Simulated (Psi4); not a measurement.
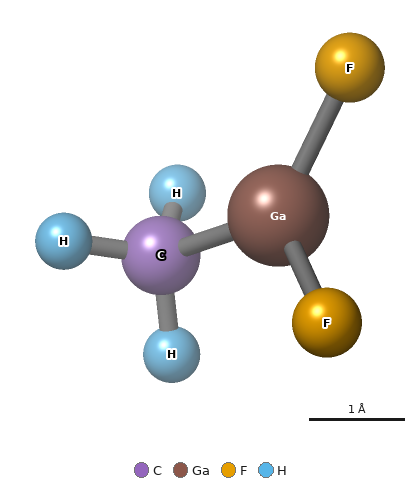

*The structure (ball-and-stick view, seen at a tilt). Sticks mark near contacts.*

## CH$_{3}$F$_{2}$Ga: single-point calculation

CH$_{3}$F$_{2}$Ga, computed with B3LYP/cc-pVTZ, RKS (Psi4 1.11).

The geometry comes from this level: PBE0-D4/def2-TZVP.

### Log
```
h
    h
    h

    -----------------------------------------------------------------------

    Memory:     1.5 GiB
    Threads:    1
                ecpint, einsums, f̶o̶r̶t̶e̶, gauxc, gcp, g̶d̶m̶a̶, geometric, g̶p̶u̶_̶d̶f̶c̶c̶,
                i̶n̶t̶e̶g̶r̶a̶t̶o̶r̶x̶x̶, i̶p̶i̶, libefp, m̶d̶i̶, m̶p̶2̶d̶, m̶r̶c̶c̶, ooo,
                o̶p̶e̶n̶f̶e̶r̶m̶i̶o̶n̶p̶s̶i̶4̶, pcmsolver, p̶s̶i̶4̶f̶o̶c̶k̶c̶i̶, p̶s̶i̶x̶a̶s̶,
                p̶y̶e̶i̶n̶s̶u̶m̶s̶, r̶e̶s̶p̶, s̶i̶m̶i̶n̶t̶, s̶n̶s̶m̶p̶2̶,
                v̶2̶r̶d̶m̶_̶c̶a̶s̶s̶c̶f̶

   => Loading Basis Set <=

    Name: CC-PVTZ
    Role: ORBITAL
    Keyword: BASIS

         ---------------------------------------------------------
                                   SCF
                              RKS Reference
                        1 Threads,   1525 MiB Core
         ---------------------------------------------------------

  ==> Geometry <==

    Molecular point group: c1
    Full point group: C1

    Geometry (in Angstrom), charge = 0, multiplicity = 1:

       Center              X                  Y                   Z               Mass
    ------------   -----------------  -----------------  -----------------  -----------------
         C           -0.685926420676     1.800534995652    -0.526510241758    12.000000000000
         GA          -0.022926420676     0.056034995652    -0.015810241758    68.925573500000
         F            1.012773579324    -0.250565004348     1.357489758242    18.998403162730
         F           -0.368526420676    -1.429765004348    -0.867610241758    18.998403162730
         H           -1.615026420676     1.698834995652    -1.086110241758     1.007825032230
         H           -0.848226420676     2.411534995652     0.360889758242     1.007825032230
         H            0.053773579324     2.294434995652    -1.159110241758     1.007825032230

  Running in c1 symmetry.

  Rotational constants: A =      0.20672  B =      0.16910  C =      0.09466 [cm^-1]
  Rotational constants: A =   6197.40637  B =   5069.61903  C =   2837.86493 [MHz]
  Nuclear repulsion =  289.166604759752261

  Charge       = 0
  Multiplicity = 1
  Electrons    = 58
  Nalpha       = 29
  Nbeta        = 29

  ==> Algorithm <==

  SCF Algorithm Type is DF.
  DIIS enabled.
  MOM disabled.
  Fractional occupation disabled.
  Guess Type is SAPGAU.
  Energy threshold   = 1.00e-06
  Density threshold  = 1.00e-06
  Integral threshold = 1.00e-12

  ==> Primary Basis <==

  Basis Set: CC-PVTZ
    Blend: CC-PVTZ
    Number of shells: 63
    Number of basis functions: 175
    Number of Cartesian functions: 199
    Spherical Harmonics?: true
    Max angular momentum: 3

  ==> DFT Potential <==

   => LibXC <=

    Version 7.1.2

   => Composite Functional: B3LYP <=

    B3LYP Hyb-GGA Exchange-Correlation Functional

    Deriv               =              1
    GGA                 =           TRUE
    Meta                =          FALSE

    Exchange Hybrid     =           TRUE
    MP2 Hybrid          =          FALSE

   => Exchange Functionals <=

    0.0800   Slater exchange
    0.7200         Becke 88

   => Exact (HF) Exchange <=

    0.2000               HF

   => Correlation Functionals <=

    0.1900   Vosko, Wilk & Nusair (VWN5_RPA)
    0.8100   Lee, Yang & Parr

   => LibXC Density Thresholds  <==

    XC_HYB_GGA_XC_B3LYP:  1.00E-15

   => Molecular Quadrature <=

    Radial Scheme          =       TREUTLER
    Pruning Scheme         =           NONE
    Nuclear Scheme         =       TREUTLER

    Blocking Scheme        =         OCTREE
    BS radius alpha        =              1
    Pruning alpha          =              1
    Radial Points          =             75
    Spherical Points       =            302
    Total Points           =         152304
    Total Blocks           =           1208
    Max Points             =            255
    Max Functions          =            175
    Weights Tolerance      =       1.00E-15

   => Loading Basis Set <=

    Name: (CC-PVTZ AUX)
    Role: JKFIT
    Keyword: DF_BASIS_SCF

   => Loading Basis Set <=

    Name: SAP_HELFEM_LARGE
    Role: ORBITAL
    Keyword: SAPGAU_BASIS

  ==> Integral Setup <==

  DFHelper Memory: AOs need 0.124 GiB; user supplied 0.567 GiB.
  SCF_SUBTYPE=INCORE selected. In-core MEM_DF algorithm will be used.
  Using in-core AOs.

  ==> MemDFJK: Density-Fitted J/K Matrices <==

    J tasked:                   Yes
    K tasked:                   Yes
    wK tasked:                   No
    Memory [MiB]:               580
    Algorithm:                 Core
    Schwarz Cutoff:           1E-12
    Mask sparsity (%):       5.4596
    Fitting Condition:        1E-10

   => Auxiliary Basis Set <=

  Basis Set: (CC-PVTZ AUX)
    Blend: CC-PVTZ-JKFIT
    Number of shells: 156
    Number of basis functions: 534
    Number of Cartesian functions: 662
    Spherical Harmonics?: true
    Max angular momentum: 4

  Cached 100.0% of DFT collocation blocks in 0.550 [GiB].

  Minimum eigenvalue in the overlap matrix is 1.5964660807E-03.
  Reciprocal condition number of the overlap matrix is 2.3238267594E-04.
    Using symmetric orthogonalization.

  ==> Pre-Iterations <==

   -------------------------------------------------------
    Irrep   Nso     Nmo     Nalpha   Nbeta   Ndocc  Nsocc
   -------------------------------------------------------
     A        175     175      29      29      29       0
   -------------------------------------------------------
    Total     175     175      29      29      29       0
   -------------------------------------------------------

  ==> Iterations <==

                           Total Energy        Delta E     RMS |[F,P]|

   @DF-RKS iter   1: -2164.24109497855625   -2.16424e+03   6.56421e-03 ADIIS/DIIS
   @DF-RKS iter   2: -2163.95299854040923    2.88096e-01   7.58785e-03 ADIIS/DIIS
   @DF-RKS iter   3: -2164.71936026872527   -7.66362e-01   1.13563e-03 ADIIS/DIIS
   @DF-RKS iter   4: -2164.72770262512722   -8.34236e-03   6.12376e-04 ADIIS/DIIS
   @DF-RKS iter   5: -2164.73201369665912   -4.31107e-03   1.25858e-04 ADIIS/DIIS
   @DF-RKS iter   6: -2164.73222629674410   -2.12600e-04   9.86969e-06 DIIS
   @DF-RKS iter   7: -2164.73222740395113   -1.10721e-06   4.33859e-06 DIIS
   @DF-RKS iter   8: -2164.73222757100075   -1.67050e-07   9.98968e-07 DIIS
  Energy and wave function converged.

  ==> Post-Iterations <==

   Electrons on quadrature grid:
      Ntotal   =   58.0001095366 ; deviation = 1.095e-04

    Orbital Energies [Eh]
    ---------------------

    Doubly Occupied:

       1A   -372.591948     2A    -45.953017     3A    -40.708003
       4A    -40.702775     5A    -40.702349     6A    -24.639833
       7A    -24.639800     8A    -10.200465     9A     -5.532656
      10A     -3.822833    11A     -3.811751    12A     -3.809772
      13A     -1.139750    14A     -1.134860    15A     -0.874416
      16A     -0.872852    17A     -0.871093    18A     -0.866856
      19A     -0.858127    20A     -0.720472    21A     -0.485863
      22A     -0.444579    23A     -0.439597    24A     -0.414205
      25A     -0.405561    26A     -0.400274    27A     -0.385074
      28A     -0.378150    29A     -0.343398

    Virtual:

      30A     -0.043540    31A     -0.037261    32A      0.041072
      33A      0.049303    34A      0.082303    35A      0.086453
      36A      0.118150    37A      0.139069    38A      0.185093
      39A      0.209781    40A      0.213489    41A      0.241650
      42A      0.248050    43A      0.268063    44A      0.307136
      45A      0.327948    46A      0.330325    47A      0.387243
      48A      0.430995    49A      0.437446    50A      0.462965
      51A      0.503002    52A      0.619423    53A      0.624808
      54A      0.658435    55A      0.723782    56A      0.758593
      57A      0.817779    58A      0.838724    59A      0.846056
      60A      0.864410    61A      0.889913    62A      0.901078
      63A      0.914126    64A      0.922298    65A      0.936872
      66A      0.958591    67A      0.978851    68A      1.004908
      69A      1.023796    70A      1.049260    71A      1.054082
      72A      1.072643    73A      1.075790    74A      1.111162
      75A      1.160952    76A      1.180309    77A      1.209534
      78A      1.247726    79A      1.261275    80A      1.307968
      81A      1.316811    82A      1.448714    83A      1.498788
      84A      1.541807    85A      1.589823    86A      1.620830
      87A      1.918675    88A      1.990272    89A      2.055975
      90A      2.064767    91A      2.106009    92A      2.149599
      93A      2.162508    94A      2.195877    95A      2.276521
      96A      2.295673    97A      2.329381    98A      2.393616
      99A      2.422263   100A      2.451353   101A      2.509854
     102A      2.668227   103A      2.717206   104A      2.737976
     105A      2.775676   106A      2.794385   107A      2.881026
     108A      2.894825   109A      2.950852   110A      2.982762
     111A      3.057988   112A      3.065881   113A      3.085153
     114A      3.090373   115A      3.277571   116A      3.336355
     117A      3.388501   118A      3.396047   119A      3.462333
     120A      3.488116   121A      3.532731   122A      3.763202
     123A      3.787244   124A      3.808606   125A      3.928826
     126A      3.954205   127A      4.043188   128A      4.047115
     129A      4.057200   130A      4.202656   131A      4.454850
     132A      4.653049   133A      4.657472   134A      4.665560
     135A      4.675824   136A      4.731201   137A      4.777043
     138A      4.840786   139A      4.922543   140A      4.934299
     141A      5.012259   142A      5.019405   143A      5.102601
     144A      5.159553   145A      5.227971   146A      5.247099
     147A      5.785216   148A      5.792714   149A      6.886426
     150A      6.891774   151A      6.897510   152A      6.898845
     153A      6.900016   154A      6.903699   155A      6.905549
     156A      6.910672   157A      6.919172   158A      6.919844
     159A      6.923419   160A      6.923503   161A      6.951424
     162A      6.953240   163A      8.285546   164A      8.306678
     165A      8.326237   166A      8.344089   167A      8.493511
     168A      8.522547   169A      8.549373   170A      8.612670
     171A      8.622876   172A      8.754035   173A     11.086825
     174A     11.096906   175A     12.372720

    Final Occupation by Irrep:
              A
    DOCC [    29 ]
    NA   [    29 ]
    NB   [    29 ]

  @DF-RKS Final Energy: -2164.73222757100075

   => Energetics <=

    Nuclear Repulsion Energy =            289.1666047597522606
    One-Electron Energy =               -3593.0265204203024041
    Two-Electron Energy =                1221.8476988825423177
    DFT Exchange-Correlation Energy =     -82.7200107929929800
    Empirical Dispersion Energy =           0.0000000000000000
    VV10 Nonlocal Energy =                  0.0000000000000000
    Total Energy =                      -2164.7322275710007489

Computation Completed

Properties will be evaluated at   0.000000,   0.000000,   0.000000 [a0]

Properties computed using the SCF density matrix

 Multipole Moments:

 ------------------------------------------------------------------------------------
     Multipole            Electronic (a.u.)      Nuclear  (a.u.)        Total (a.u.)
 ------------------------------------------------------------------------------------

 L = 1.  Multiply by 2.5417464519 to convert [e a0] to [Debye]
 Dipole X            :          2.2448003           -2.7165425           -0.4717422
 Dipole Y            :         -5.9817135            7.2227784            1.2410649
 Dipole Z            :          1.7615546           -2.1251747           -0.3636201
 Magnitude           :                                                    1.3765909

 ------------------------------------------------------------------------------------

	total time  =         10 seconds =       0.17 minutes
```

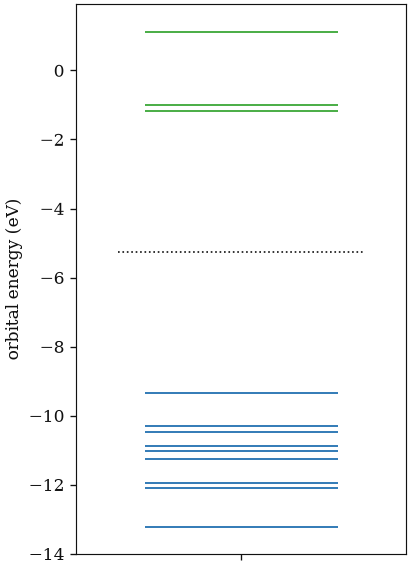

*Orbital energies near the frontier; the dotted line parts filled from empty levels, and levels within 0.02 eV of each other stand side by side.*

Highest filled −9.34 eV, lowest empty −1.18 eV, 8.16 eV apart.

The run was set up as follows.

### The input (run.py)
```python
import psi4

psi4.set_memory(1600000000)
psi4.set_num_threads(1)
psi4.set_output_file('run.log', False)

geom = psi4.geometry("""
C     -0.332500     0.860400    -0.249800
Ga     0.330500    -0.884100     0.260900
F      1.366200    -1.190700     1.634200
F     -0.015100    -2.369900    -0.590900
H     -1.261600     0.758700    -0.809400
H     -0.494800     1.471400     0.637600
H      0.407200     1.354300    -0.882400
symmetry c1
""")

psi4.set_options({
    'basis': 'cc-pVTZ',
    'scf_type': 'df',
    'guess': 'sapgau',
})

energy_value = psi4.energy("b3lyp", molecule=geom)
print(f'total energy {energy_value:.8f} hartree = {energy_value * 27.211386:.5f} eV')
```

Launched with:
```bash
python run.py
```

### Results in brief

| quantity | value |
| --- | --- |
| outcome | converged |
| total energy | −2164.732228 hartree |
| basis functions | 175 |
| HOMO | −9.34 eV |
| LUMO | −1.18 eV |
| dipole moment | 3.50 D |
| hardware | 1 thread of AMD EPYC (Zen 3), 192 GiB of memory available, shared host |
| wall time | 11 s |
| peak memory | 1.1 GiB |
